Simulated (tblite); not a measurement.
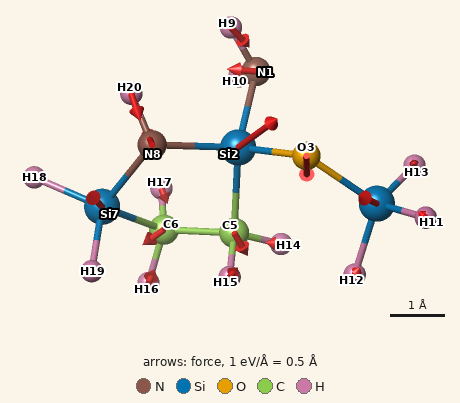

Starting geometry of C2H12N2OSi3 with the computed forces as red arrows. A ball-and-stick model, seen at a tilt.

Level of theory: GFN2-xTB geometry optimisation, gas phase (tblite). 

**What follows when this structure is relaxed?**

It isn't relaxed: the largest force vector, on a Si atom, is 3.00 eV/Å. The final displacements have little in common with the starting forces (cosine between the two patterns 0.30). An H atom moves most after the best rigid fit: 1.30 Å. By element the largest moves are H 1.30 Å, C 0.64 Å, Si 0.57 Å, O 0.51 Å, N 0.39 Å. Near-neighbour distances that change, for instance: O–Si 1.744 → 1.626 Å, O–Si 1.710 → 1.614 Å, N–Si 1.807 → 1.726 Å, N–Si 1.791 → 1.737 Å. Among the angles between lasting bonds that change: Si–O–Si 111.4° → 148.8°, Si–N–Si 101.4° → 116.5°, Si–N–H 107.4° → 121.8°. Among other motions, torsion angles change about N–Si by about 45°, C–Si by about 25°. Over 109 geometry steps the energy falls by 142.6 kJ/mol.

The GFN2-xTB geometry optimisation behind this (20 atoms in its input) needed 1.9 s of wall time on one thread of Arm Neoverse N1, with a peak memory of 0.18 GiB. The host was shared with other jobs, which can slow a run.
